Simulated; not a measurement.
# Offsets and T(E) for NaMgF3/KMgF3

Is the second crystal in NaMgF3/KMgF3 a barrier for electrons, for holes, or both? The lead is NaMgF3 perovskite(001) and the layer set into it KMgF3 perovskite(001), on a common net of side 3.93 Å (+0.0 % and -3.0 % against typed lattice constants near PBE's). Layer spacings come from each crystal relaxed along the normal on that net, and the joins take the mean spacing. The first steps treat the bulk crystals alone. r2SCAN has lattice constants of its own, so the true strain differs.

Main program and level: unnamed code; r2SCAN DFT, plane waves, PAW files, in the first sound run; inputs show where later runs differ.

The structure was built from a prototype and need not be the compound's stable phase.

### Step 1. Starting point

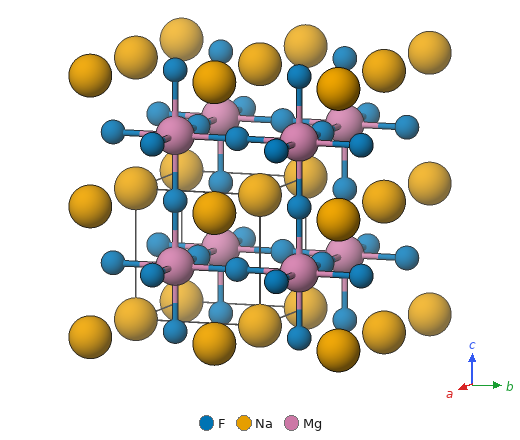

Start, viewed slightly off an axis; fluorine blue, sodium orange, magnesium pink. 2×2×2 cells are drawn. Some periodic images of atoms are drawn too.

Coordinates:

```cif
data_structure
_symmetry_space_group_name_H-M 'P 1'
_symmetry_Int_Tables_number 1
_cell_length_a 3.9300
_cell_length_b 3.9300
_cell_length_c 3.9300
_cell_angle_alpha 90.000
_cell_angle_beta 90.000
_cell_angle_gamma 90.000
_cell_volume 60.70
loop_
_atom_site_label
_atom_site_type_symbol
_atom_site_fract_x
_atom_site_fract_y
_atom_site_fract_z
_atom_site_occupancy
F1 F 0.50000 0.50000 0.00000 1
Na2 Na 0.00000 0.00000 0.00000 1
F3 F 0.50000 0.00000 0.50000 1
F4 F 0.00000 0.50000 0.50000 1
Mg5 Mg 0.50000 0.50000 0.50000 1
```

### Step 2. Relaxing along the normal, strain 0, crystal NaMgF3 perovskite(001)

The crystal is held to the common net and relaxed along the normal.

The input, input.yaml:

```yaml
crystal:
  lattice:
    - [3.93, 0.0, 0.0]
    - [0.0, 3.93, 0.0]
    - [0.0, 0.0, 3.93]
  atoms:
    - { symbol: F, position: [0.5, 0.5, 0.0] }
    - { symbol: Na, position: [0.0, 0.0, 0.0] }
    - { symbol: F, position: [0.5, 0.0, 0.5] }
    - { symbol: F, position: [0.0, 0.5, 0.5] }
    - { symbol: Mg, position: [0.5, 0.5, 0.5] }
kpoints:
  mp_grid: { grid: [6, 6, 6] }
scf:
  occupations: { method: fixed }
  max_iter: 120
hamiltonian:
  xc: r2scan
output: {}
relax:
  f_tol: 0.01
  max_steps: 40
  cell: { fix: [a, b, angles] }
```

On the command line:

```
$ dft run input.yaml --threads 4 --pin off --max-ram 20480MiB --backend cpu --events-out ev --progress --plain --runs-dir out
```

Numbers of over 12 decimals in the logs are rounded to 6 here.

The log of the run:

```text
Warning: crystal.symmetry: narrowed to the stabiliser of the fixed cell quantities (relax.cell.fix) — unitary ops 48 → 16. The narrowing is safe, since a smaller group never makes results wrong: the run goes on under it, on as many k-points as the starting group would need, or more. Excluded: 32 operations that would move a fixed cell quantity at a test strain (relax.cell.fix fixes a, b, alpha, beta, gamma). The cell can leave their symmetry as it relaxes.
Engine: dft, aarch64-unknown-linux-gnu
Pseudopotentials: kind: paw
Pseudopotential: F, paw, valence charge 7, recommended cutoff 500 eV (meta_gga), F.paw
Pseudopotential: Na, paw, valence charge 9, recommended cutoff 500 eV (meta_gga), Na.paw
Pseudopotential: Mg, paw, valence charge 10, recommended cutoff 500 eV (meta_gga), Mg.paw
Functional definition: r2SCAN
  parameter k0 = 0.174
  parameter k1 = 0.065
  parameter a1 = 4.9479
  exchange = r2scan_x(k0 = k0, k1 = k1, a1 = a1)
  correlation = r2scan_c
Crystal: 5 atoms, lattice volume = 60.698 Å³
Basis set: ecut = 500 eV, 1551 PW (Γ), exchange–correlation on 120×120×120 points (64 copies of the dense FFT grid, shifted against one another)
Bands: 25, of which v1, the nominal top of the filled ones, is band 20 counted from 1 (19 counted from 0)
Symmetry: 16 space group operations
k-points: 40 of 216
Non-local potential: F, projectors of the file, l = 0: 2, l = 1: 2, l = 2: 1
Non-local potential: Na, projectors of the file, l = 0: 3, l = 1: 2, l = 2: 1
Non-local potential: Mg, projectors of the file, l = 0: 3, l = 1: 2, l = 2: 1
PAW form: soft (Blöchl's): semilocal exchange-correlation on the pseudo side does not see the compensation charge
PAW frozen core: F, regenerated for the run's functional (the file was generated under x = pbe(κ = 0.804, μ = 0.219515), c = pbe(β = 0.066725))
PAW frozen core: Na, regenerated for the run's functional (the file was generated under x = pbe(κ = 0.804, μ = 0.219515), c = pbe(β = 0.066725))
PAW frozen core: Mg, regenerated for the run's functional (the file was generated under x = pbe(κ = 0.804, μ = 0.219515), c = pbe(β = 0.066725))
PAW one-centre angular grid: F, 302 points (default); XC on 160 Gauss nodes
PAW one-centre angular grid: Na, 302 points (default); XC on 339 of its mesh's 2595 points in the sphere
PAW one-centre angular grid: Mg, 302 points (default); XC on 224 Gauss nodes
Initial density: superposition of atomic densities (neutral atoms: chi_scale 0, normalization atom), corrected by the library's trained network
Initial wavefunctions: pseudopotential atomic-orbital guess
Functional: x = r2scan, c = r2scan; τ floored in thin density (d = 2e-4 eV/Å³)
SCF iter   1: F=—  HF=-5852.787905 eV  |F-HF|=—  |Δ(HF+E_count)|=         —  Δρ=9.03e-3  dr2=3.25e-2  dr2_τ=9.73e-2  ethr=1.77e-3  ⟨swp⟩=4.9  Hψ=4116  notcnv=0  defer=108
preconditioner: auto → Resta (q_TF=auto, 2.545 Å⁻¹)  ε∞=2.3  [insulator: Δε(μ)=7.095 eV  Ē_g=22.807 eV  n_scr=18 (ndim 8)  ℏωp=26.1 eV  f_vac=0.128  ε∞_Penn≈2.3]
SCF iter   2: F=—  HF=-5852.884658 eV  |F-HF|=—  |Δ(HF+E_count)|=   9.68e-2  Δρ=3.74e-3  dr2=3.54e-3  dr2_τ=8.65e-4  ethr=8.11e-5  ⟨swp⟩=3.0  Hψ=2243  notcnv=0  defer=110
SCF iter   3: F=—  HF=-5852.884851 eV  |F-HF|=—  |Δ(HF+E_count)|=   1.93e-4  Δρ=1.21e-3  dr2=5.47e-4  dr2_τ=7.43e-5  ethr=8.84e-6  ⟨swp⟩=2.2  Hψ=1578  notcnv=0  defer=70
automatic band count: iteration 3 solves 24 bands in place of 25: the levels show a gap, and the empty bands left out lie too high to hold charge; the band table lists the bands solved (type scf.n_extra_bands for more)
SCF iter   4: F=—  HF=-5852.884804 eV  |F-HF|=—  |Δ(HF+E_count)|=   4.70e-5  Δρ=3.51e-4  dr2=2.69e-5  dr2_τ=5.71e-6  ethr=1.37e-6  ⟨swp⟩=2.0  Hψ=1444  notcnv=0  defer=70
SCF iter   5: F=—  HF=-5852.884809 eV  |F-HF|=—  |Δ(HF+E_count)|=   5.38e-6  Δρ=5.45e-5  dr2=8.28e-7  dr2_τ=3.18e-7  ethr=6.72e-8  ⟨swp⟩=2.0  Hψ=1447  notcnv=0  defer=3
SCF iter   6: F=-5852.884810 eV  HF=-5852.884810 eV  |F-HF|=9.17e-9  |Δ(HF+E_count)|=   9.96e-7  Δρ=9.05e-6  dr2=1.74e-8  dr2_τ=4.09e-9  ethr=2.50e-10  ⟨swp⟩=4.1  Hψ=3379  notcnv=0
SCF 1 converged in 6 iterations: F = -5852.884810 eV  dr2 = 1.74e-8
  greatest PAW one-centre occupation: 1.000 electrons in one spin orbital (limit 2), on the Na atom at site 1 (counted from 0), in its partial waves of l = 0
relax step   1: F+E_penalty+E_count = -5852.88481001 eV  Δ(F+E_penalty+E_count) = +0.000e0 eV  max|allowed force component| = 2.051e-29 eV/Å  Δτ_max = 0.0000 Å  P = -2.414 GPa  Ω = 60.698 Å³  fix = [a, b, alpha, beta, gamma]  reactions: a -2.414, b -2.414 GPa  (6 SCF iters, dr2 threshold 1.00e-7 eV, accepted)
Crystal: 5 atoms, lattice volume = 60.431 Å³
Basis set: ecut = 500 eV, 1543 PW (Γ), exchange–correlation on 120×120×120 points (64 copies of the dense FFT grid, shifted against one another)
Initial density: handed on by an earlier stage of this run
Initial wavefunctions: those handed on with the density
iter 1 solved again at ethr=2.77e-7 eV; its pass at ethr=3.10e-3 eV (dr2=1.11e-4 eV) is discarded
SCF iter   1: F=—  HF=-5852.887646 eV  |F-HF|=—  |Δ(HF+E_count)|=         —  Δρ=4.87e-4  dr2=1.10e-4  dr2_τ=7.22e-4  ethr=2.77e-7  ⟨swp⟩=3.0  Hψ=4505  notcnv=0  defer=75
automatic band count: iteration 1 solves 24 bands in place of 25: the levels show a gap, and the empty bands left out lie too high to hold charge; the band table lists the bands solved (type scf.n_extra_bands for more)
preconditioner: auto → Resta (q_TF=auto, 2.547 Å⁻¹)  ε∞=2.4  [insulator: Δε(μ)=6.934 eV  Ē_g=21.957 eV  n_scr=18 (ndim 8)  ℏωp=26.2 eV  f_vac=0.134  ε∞_Penn≈2.4]
SCF iter   2: F=—  HF=-5852.888501 eV  |F-HF|=—  |Δ(HF+E_count)|=   8.55e-4  Δρ=2.42e-4  dr2=2.87e-5  dr2_τ=2.40e-6  ethr=2.75e-7  ⟨swp⟩=2.0  Hψ=1809  notcnv=0  defer=71
SCF iter   3: F=—  HF=-5852.888501 eV  |F-HF|=—  |Δ(HF+E_count)|=   8.24e-7  Δρ=1.07e-4  dr2=4.78e-6  dr2_τ=4.43e-7  ethr=7.18e-8  ⟨swp⟩=2.4  Hψ=1756  notcnv=0  defer=71
SCF iter   4: F=-5852.888501 eV  HF=-5852.888501 eV  |F-HF|=1.63e-7  |Δ(HF+E_count)|=   1.73e-8  Δρ=2.55e-5  dr2=2.18e-7  dr2_τ=3.49e-8  ethr=1.25e-9  ⟨swp⟩=3.1  Hψ=4161  notcnv=0
SCF 2 converged in 4 iterations: F = -5852.888501 eV  dr2 = 2.18e-7
relax step   2: F+E_penalty+E_count = -5852.88850082 eV  Δ(F+E_penalty+E_count) = -3.691e-3 eV  max|allowed force component| = 2.087e-29 eV/Å  Δτ_max = 0.0000 Å  P = -2.110 GPa  Ω = 60.431 Å³  energy of the carried Pulay correction = +1.979e-4 eV  fix = [a, b, alpha, beta, gamma]  reactions: a -2.280, b -2.280 GPa  (4 SCF iters, dr2 threshold 5.00e-7 eV, accepted)
Crystal: 5 atoms, lattice volume = 59.695 Å³
Basis set: ecut = 500 eV, 1519 PW (Γ), exchange–correlation on 120×120×120 points (64 copies of the dense FFT grid, shifted against one another)
iter 1 solved again at ethr=2.21e-6 eV; its pass at ethr=3.10e-3 eV (dr2=8.85e-4 eV) is discarded
SCF iter   1: F=—  HF=-5852.887086 eV  |F-HF|=—  |Δ(HF+E_count)|=         —  Δρ=1.37e-3  dr2=8.68e-4  dr2_τ=5.61e-3  ethr=2.21e-6  ⟨swp⟩=2.0  Hψ=5175  notcnv=0  defer=73
automatic band count: iteration 1 solves 24 bands in place of 25: the levels show a gap, and the empty bands left out lie too high to hold charge; the band table lists the bands solved (type scf.n_extra_bands for more)
preconditioner: auto → Resta (q_TF=auto, 2.552 Å⁻¹)  ε∞=2.4  [insulator: Δε(μ)=7.004 eV  Ē_g=22.090 eV  n_scr=18 (ndim 8)  ℏωp=26.3 eV  f_vac=0.130  ε∞_Penn≈2.4]
SCF iter   2: F=—  HF=-5852.892827 eV  |F-HF|=—  |Δ(HF+E_count)|=   5.74e-3  Δρ=6.78e-4  dr2=2.25e-4  dr2_τ=1.88e-5  ethr=2.17e-6  ⟨swp⟩=3.0  Hψ=1894  notcnv=0  defer=76
SCF iter   3: F=—  HF=-5852.892821 eV  |F-HF|=—  |Δ(HF+E_count)|=   5.86e-6  Δρ=2.99e-4  dr2=3.68e-5  dr2_τ=3.29e-6  ethr=5.61e-7  ⟨swp⟩=2.0  Hψ=1724  notcnv=0  defer=76
SCF iter   4: F=—  HF=-5852.892822 eV  |F-HF|=—  |Δ(HF+E_count)|=   9.46e-7  Δρ=7.12e-5  dr2=1.68e-6  dr2_τ=2.83e-7  ethr=9.21e-8  ⟨swp⟩=2.0  Hψ=1523  notcnv=0  defer=76
SCF iter   5: F=-5852.892824 eV  HF=-5852.892824 eV  |F-HF|=7.94e-8  |Δ(HF+E_count)|=   1.39e-6  Δρ=2.25e-5  dr2=1.58e-7  dr2_τ=2.95e-8  ethr=1.25e-9  ⟨swp⟩=4.1  Hψ=3481  notcnv=0
SCF 3 converged in 5 iterations: F = -5852.892824 eV  dr2 = 1.58e-7
relax step   3: F+E_penalty+E_count = -5852.89282366 eV  Δ(F+E_penalty+E_count) = -4.323e-3 eV  max|allowed force component| = 3.451e-29 eV/Å  Δτ_max = 0.0000 Å  P = -1.206 GPa  Ω = 59.695 Å³  energy of the carried Pulay correction = +7.506e-4 eV  fix = [a, b, alpha, beta, gamma]  reactions: a -1.895, b -1.895 GPa  (5 SCF iters, dr2 threshold 5.00e-7 eV, accepted)
[...]
relax step   4: F+E_penalty+E_count = -5852.89281119 eV  Δ(F+E_penalty+E_count) = +1.247e-5 eV  max|allowed force component| = 3.447e-29 eV/Å  Δτ_max = 0.0000 Å  P = -1.283 GPa  Ω = 59.756 Å³  energy of the carried Pulay correction = +7.047e-4 eV  fix = [a, b, alpha, beta, gamma]  reactions: a -1.927, b -1.927 GPa  (4 SCF iters, dr2 threshold 7.49e-8 eV, accepted)
Initial wavefunctions: pseudopotential atomic-orbital guess (no wavefunctions were taken with the density)
iter 1 solved again at ethr=5.74e-9 eV; its pass at ethr=3.10e-3 eV (dr2=2.30e-6 eV) is discarded
SCF iter   1: F=—  HF=-5852.892033 eV  |F-HF|=—  |Δ(HF+E_count)|=         —  Δρ=8.18e-5  dr2=4.07e-7  dr2_τ=1.90e-6  ethr=5.74e-9  ⟨swp⟩=3.5  Hψ=7067  notcnv=0  defer=115
preconditioner: auto → Resta (q_TF=auto, 2.552 Å⁻¹)  ε∞=2.3  [insulator: Δε(μ)=6.975 eV  Ē_g=22.684 eV  n_scr=18 (ndim 8)  ℏωp=26.3 eV  f_vac=0.132  ε∞_Penn≈2.3]
SCF iter   2: F=—  HF=-5852.892034 eV  |F-HF|=—  |Δ(HF+E_count)|=   9.57e-7  Δρ=4.09e-5  dr2=1.15e-7  dr2_τ=2.19e-7  ethr=1.02e-9  ⟨swp⟩=2.0  Hψ=1499  notcnv=0  defer=115
SCF iter   3: F=—  HF=-5852.892034 eV  |F-HF|=—  |Δ(HF+E_count)|=   3.13e-7  Δρ=9.45e-6  dr2=1.66e-8  dr2_τ=7.12e-9  ethr=2.87e-10  ⟨swp⟩=2.0  Hψ=1540  notcnv=0  defer=115
SCF iter   4: F=—  HF=-5852.892034 eV  |F-HF|=—  |Δ(HF+E_count)|=   3.14e-9  Δρ=1.12e-6  dr2=2.76e-10  dr2_τ=5.47e-11  ethr=4.14e-11  ⟨swp⟩=2.0  Hψ=1552  notcnv=0  defer=115
SCF iter   5: F=-5852.892034 eV  HF=-5852.892034 eV  |F-HF|=2.09e-11  |Δ(HF+E_count)|=  3.35e-10  Δρ=3.32e-7  dr2=3.79e-11  dr2_τ=4.50e-12  ethr=1.00e-12  ⟨swp⟩=4.9  Hψ=3799  notcnv=0
SCF 5 converged in 5 iterations: F = -5852.892034 eV  dr2 = 3.79e-11
relax step   5: F+E_penalty+E_count = -5852.89203425 eV  Δ(F+E_penalty+E_count) = +7.769e-4 eV  max|allowed force component| = 3.025e-29 eV/Å  Δτ_max = 0.0000 Å  P = -1.270 GPa  Ω = 59.756 Å³  fix = [a, b, alpha, beta, gamma]  reactions: a -1.919, b -1.919 GPa  stress off target by 2.73e-2 GPa on what of the cell is left free  SCF on the basis re-selected at this cell (its energy is not comparable with the rows above)  (5 SCF iters)
basis re-selected at this cell: Δ(F+E_penalty+E_count) = +7.769e-4 eV, ΔP = +0.013 GPa vs the last step (what re-selecting the basis moved, of the pressure what is left beyond the Pulay correction that the steps carried, after the strain that the cell walked since its last selection, with what the two solves' SCF thresholds leave and, on support functions, any second-order correction that the steps lacked; it is no m [...]
SCF converged after 5 iterations
Free energy (F): -5852.892034 eV
Harris-Foulkes:  -5852.892034 eV  (|F-HF|=2.09e-11)
Internal energy: -5852.892034 eV  (E = F + TS)
E sigma→0 (E₀):  -5852.892034 eV
Fermi energy:    1.172513 eV
--- Per-component energies (eV) ---
  E_band       = -702.713419
  E_kinetic    = 826.596144
  E_local      = -4472.093539  (includes V_loc(G=0)·N_el)
  E_nonlocal   = 429.377825
  E_hartree    = 1616.055241
  E_xc         = -304.836684
  E_vxc        = -448.678446  (∫ρ·V_xc dr)
  E_paw        = -1173.214610  (= ΣΔE_a)
  E_vpaw       = -304.188962  (= ΣTr[D̂ρ^β])
  E_aug_tail   = 0.003131  (compensation charges beyond the density's cutoff)
  E_vtau       = 34.159683  (kinetic-family band-sum trace: ∫τ·v_τ [+ j·A + Jᵃ·Aᵃ] dr)
  E_ewald      = -2774.632893
  E_core_change = -0.146650  (= ΣΔE_core)
  E_smearing   = -0.000000  (= −TS)
  E_closure    = -0.000000  (closes the sum)
  Σ components = -5852.892034   (vs F -5852.892034, Δ=0.00e0)
--- Forces (eV/Å), atoms counted from 1 ---
  atom   1  F      0.00000000     0.00000000     0.00000000
  atom   2  Na     0.00000000     0.00000000     0.00000000
  atom   3  F      0.00000000    -0.00000000     0.00000000
  atom   4  F      0.00000000     0.00000000     0.00000000
  atom   5  Mg     0.00000000    -0.00000000     0.00000000
  max |Σ_I F_I| component: 1.33e-28 eV/Å
--- Stress (GPa, compression-positive) ---
       -1.919341       0.000000       0.000000
        0.000000      -1.919341       0.000000
        0.000000       0.000000       0.027266
  P = ⅓ Tr σ = -1.2705 GPa (-12.705 kbar)
--- Relaxed structure (4 steps of the walk, 4 accepted, 1 SCFs on fresh bases) ---
  F+E_penalty+E_count = -5852.89203425 eV   max|allowed force component| = 3.025e-29 eV/Å   (the final SCF, on the basis selected at the relaxed cell)
  cell:  # Å, volume = 59.7560 Å³
    - [3.93, 0.0, 0.0]
    - [0.0, 3.93, 0.0]
    - [0.0, 0.0, 3.868982]
  atoms:
    - { symbol: F, position: [0.5, 0.5, 0.0] }
    - { symbol: Na, position: [0, 0, 0.0] }
    - { symbol: F, position: [0.5, 0, 0.500000] }
    - { symbol: F, position: [0, 0.5, 0.500000] }
    - { symbol: Mg, position: [0.5, 0.5, 0.500000] }
```

Run time: 10 s. Hardware: 4 threads of Arm Neoverse V1, shared host; peak memory 0.51 GiB; 34 s of CPU time.

Relaxation path:

| step | energy less that of the first step (eV) | largest force component (eV/Å) | pressure (GPa) | volume (Å³) |
| --- | --- | --- | --- | --- |
| 1 | 0.0000 | 0.0000 | -2.41 | 60.70 |
| 2 | -0.0037 | 0.0000 | -2.11 | 60.43 |
| 3 | -0.0080 | 0.0000 | -1.21 | 59.70 |
| 4 | -0.0080 | 0.0000 | -1.28 | 59.76 |
| 5* | -0.0072 | 0.0000 | -1.27 | 59.76 |

Relaxation steps marked * repeat the geometry before them on a plane-wave basis chosen anew for their cell, so energy and pressure can jump there.

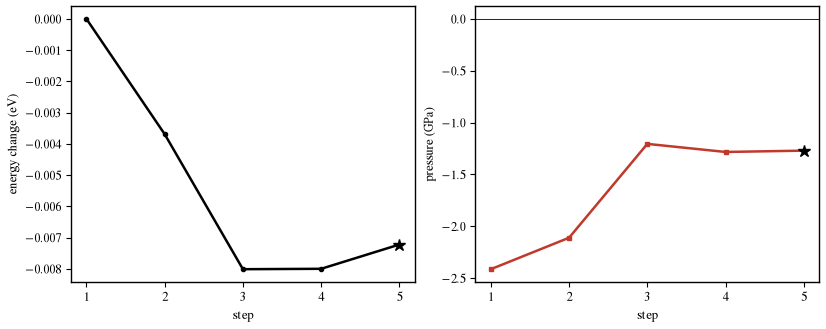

Energy and pressure along the relaxation. Stars mark steps on a basis chosen anew.

| cell as run | before | after | change |
| --- | --- | --- | --- |
| a (Å) | 3.930 | 3.930 | +0.0 % |
| b (Å) | 3.930 | 3.930 | +0.0 % |
| c (Å) | 3.930 | 3.869 | -1.6 % |
| volume (Å³/atom) | 12.14 | 11.95 | -1.6 % |

Final coordinates:

```xyz
5
Lattice="3.9300 0.0000 0.0000 0.0000 3.9300 0.0000 0.0000 0.0000 3.8690" Properties=species:S:1:pos:R:3 pbc="T T T"
F     1.9650    1.9650    0.0000
Na    0.0000    0.0000    0.0000
F     1.9650    0.0000    1.9345
F     0.0000    1.9650    1.9345
Mg    1.9650    1.9650    1.9345
```

This step gave:

| Property | Result |
| --- | --- |
| free energy | -5852.8920 eV |
| Fermi energy | 1.173 eV |
| pressure | -1.270 GPa |

The cell shrank by 1.6 % in volume.

### Step 3. Band edges, strain 0, crystal NaMgF3 perovskite(001)

The band edges of this cell are searched, off the mesh as well.

Changes to input.yaml since step 2:

```diff
@@ -4,3 +4,3 @@
     - [0.0, 3.93, 0.0]
-    - [0.0, 0.0, 3.93]
+    - [0.0, 0.0, 3.8689823826]
   atoms:
@@ -13,2 +13,3 @@
   mp_grid: { grid: [6, 6, 6] }
+  band_path: { path: [VBM, CBM], npoints: 24 }
 scf:
@@ -18,6 +19,7 @@
   xc: r2scan
-output: {}
-relax:
-  f_tol: 0.01
-  max_steps: 40
-  cell: { fix: [a, b, angles] }
+output:
+  eigenvalues: true
+checkpoint:
+  write: NaMgF3.run
+  compress: false
+  write_wavefunctions: false
```

The log of the run:

```text
[...]
Crystal: 5 atoms, lattice volume = 59.756 Å³
Basis set: ecut = 500 eV, 1519 PW (Γ), exchange–correlation on 120×120×120 points (64 copies of the dense FFT grid, shifted against one another)
Bands: 25, of which v1, the nominal top of the filled ones, is band 20 counted from 1 (19 counted from 0)
Symmetry: 16 space group operations
[...]
k-points: 40 of 216
[...]
SCF iter   1: F=—  HF=-5852.793636 eV  |F-HF|=—  |Δ(HF+E_count)|=         —  Δρ=9.03e-3  dr2=3.16e-2  dr2_τ=9.95e-2  ethr=1.77e-3  ⟨swp⟩=4.9  Hψ=4152  notcnv=0  defer=107
[...]
SCF iter   6: F=-5852.892034 eV  HF=-5852.892034 eV  |F-HF|=5.67e-8  |Δ(HF+E_count)|=   9.65e-7  Δρ=1.82e-5  dr2=9.63e-8  dr2_τ=1.27e-8  ethr=2.50e-10  ⟨swp⟩=8.0  Hψ=3965  notcnv=0
SCF 1 converged in 6 iterations: F = -5852.892034 eV  dr2 = 9.63e-8
[...]
NSCF: frozen V_eff on 40 k-points
[...]
SCF converged after 6 iterations
Free energy (F): -5852.892034 eV
[...]
Internal energy: -5852.892034 eV  (E = F + TS)
E sigma→0 (E₀):  -5852.892034 eV
Fermi energy:    1.172440 eV
[...]
--- Band table (eV; the first three rows and the last of 40) ---
  k-point 0: bands = [... 16 lower, 0.5099, 0.7159, 0.7243, 0.7243, 8.1477, 15.6597, 15.6837, 16.1734, ... 1 higher]
  k-point 1: bands = [... 16 lower, 0.4404, 0.4543, 0.6813, 0.6813, 8.6189, 14.8020, 16.0377, 16.3839, ... 1 higher]
  k-point 2: bands = [... 16 lower, 0.1964, 0.3455, 0.6425, 0.6425, 9.8194, 13.1652, 16.8450, 17.1532, ... 1 higher]
  k-point 39: bands = [... 16 lower, 0.0160, 1.1542, 1.1724, 1.1724, 12.7123, 15.3088, 15.3088, 15.3659, ... 1 higher]
```

It took 6.7 s on 4 threads; peak memory 0.46 GiB.

The column dr2 measures how far the density is from self-consistency, as an energy; F and HF (Harris–Foulkes) agree once it is small.

Numbers from this step:

```yaml
fermi_energy: 1.172 eV
gap_on_the_k_mesh: 6.975 eV
gap_on_path: 6.975 eV, by band count; negative where bands overlap
edge_places_on_path: 0, 1.392 1/A along the path
```

The electronic bands at the labelled points (eV, zero at the Fermi level (highest filled level under fixed occupations); v1 is the highest filled band, c1 the lowest empty one):

| point | v4 | v3 | v2 | v1 | c1 |
| --- | --- | --- | --- | --- | --- |
| VBM | -1.16 | -0.02 | 0.00 | 0.00 | 11.54 |
| CBM | -0.66 | -0.46 | -0.45 | -0.45 | 6.98 |

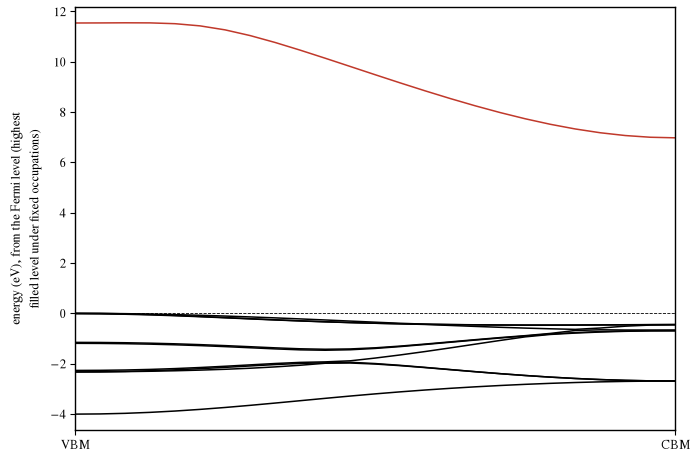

Electronic bands along the path; lines of filled and empty bands in two colours.

The searched edges give 6.98 eV, as on the mesh.

(Continued in part 2 of 6.)

[Logs are printed without paths, hosts, clocks, repeated set-up lines and the standing remarks that a program may print on its own settings, such as how far it seeks lower states.]

[Hosts, paths, dates, database ids (printed as entryN), source tags and the programs' standing remarks are cut or masked in the printed files.]
